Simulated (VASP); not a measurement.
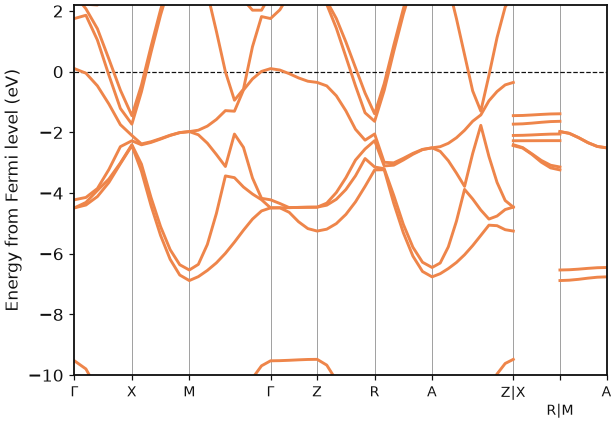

Band structure. Energies are counted from the Fermi level.

Q: Which Bravais lattice do the labels of the path belong to?

A: A primitive tetragonal lattice: the path Γ–X–M–Γ–Z–R–A–Z|X–R|M–A runs through the special points of its Brillouin zone.

System: NaS2, space group P4/mmm (No. 123), 3 atoms in the cell.

Space group P4/mmm (No. 123). a = 3.672 Å, b = 3.672 Å, c = 4.523 Å, α = 90.00°, β = 90.00°, γ = 90.00°
```
atom  site  symmetry       x       y       z
  Na    1d     4/mmm  0.5000  0.5000  0.5000
   S    2f      mmm.  0.0000  0.5000  0.0000
```

VASP 6.6.1; revPBE with D4 dispersion, VASP PAW PBE potentials, release 64 (Na, S), no spin polarisation, no spin-orbit coupling, 7×7×6 k mesh, 500 eV cutoff, Gaussian smearing of 0.05 eV.

Q: Is there a gap at the Fermi level?

A: A metal: bands cross the Fermi level along this path.

Q: On which lines of the path do bands cross the Fermi level?

A: Bands cross the Fermi level on Γ–X, X–M, M–Γ, Γ–Z, Z–R, R–A and A–Z, and not on X–R and M–A.

The PAW data sets were made with another functional. An odd number of electrons without spin polarisation forces a metal. The cell was built by a generator and needn't be a form met in nature. Bands are joined in order of energy, so crossings between the computed points show as kinks or gaps.

Time and hardware: the revPBE+D4 band structure behind this (3 atoms in its input) took 22 s on one MPI rank of Intel Xeon 6975P-C (Granite Rapids). The host was shared with other jobs.
